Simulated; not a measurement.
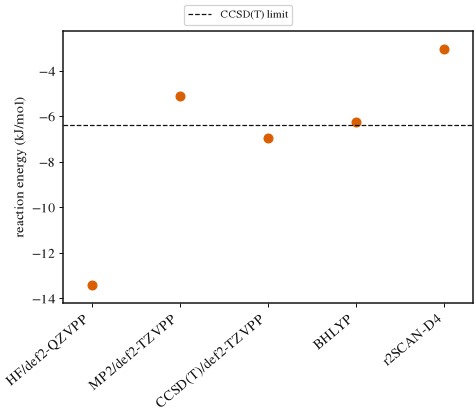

Electronic reaction energy of CH₄BrInO (C[O][InH][Br]) + CH₆BClSi (CB[SiH2]Cl) → CH₃BrClInO (C[O][In]([Cl])[Br]) + CH₇BSi (CB[SiH3]) (SMILES in brackets) at several levels (functionals in def2-TZVPP unless a basis is named), isolated molecules at PBE0-D4 triple-zeta geometries, minima by their frequencies, no zero-point or thermal terms. The line is frozen-core CCSD(T) at the basis limit (MP2 extrapolated from triple and quadruple zeta, plus CCSD(T) less MP2 in a smaller set). No dispersion term is added to BHLYP. The distance of MP2/def2-TZVPP and CCSD(T)/def2-TZVPP to the limit includes basis error. Core potentials past Kr.

Question: Which level comes closest to the line (CCSD(T) limit), and which misses most?

Answer: Closest BHLYP (−6.3 kJ/mol), against −6.4 kJ/mol; farthest HF/def2-QZVPP (−13.4 kJ/mol).

Question: What range do the values span, the line included?

Answer: From −13.4 kJ/mol (HF/def2-QZVPP) to −3.1 kJ/mol (r2SCAN-D4).

Caveats: no scalar relativity up to krypton; outer-core shells are correlated without core-valence functions, which makes the correlated values less sure; spin-orbit coupling is left out, and with In it can shift these values; one conformer of each flexible molecule.
